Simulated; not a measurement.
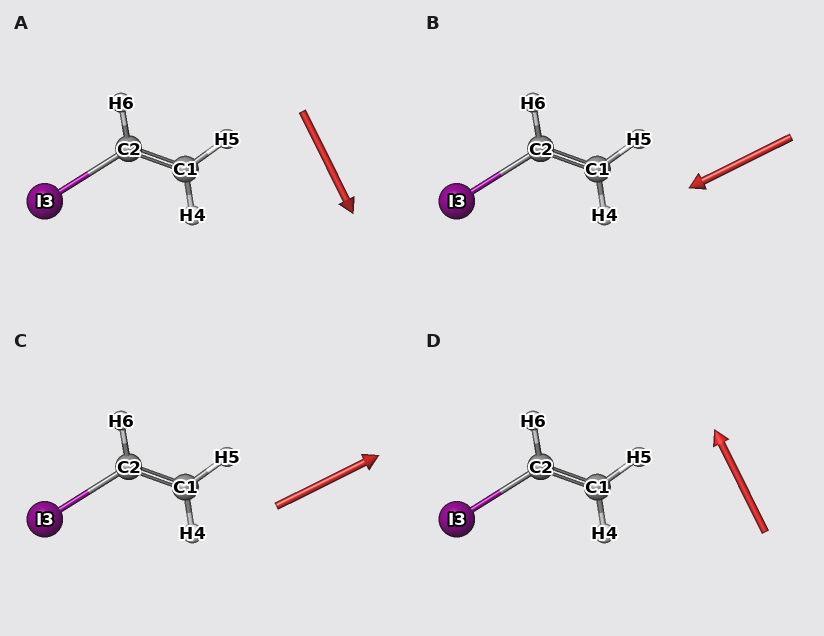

The same molecule four times, each with an arrow. The computed structure is the end point of a PBE0-D4/def2-TZVP optimisation. No frequency run is at hand to confirm it as a minimum. Properties computed with RKS PBE0-D4/def2-TZVP, core potentials on I.

Question: Which arrow points along the dipole moment, from the negative to the positive end?

Answer: C. The dipole moment is 1.32 D; it points from the side of I3 to the side of H5 (the outermost atoms at the two ends).

Cost: the PBE0-D4/def2-TZVP relaxation behind this (6 atoms in its input) took 18 s (wall time) on 2 threads of Arm Neoverse V1. The host was shared with other jobs. The program was a development build.
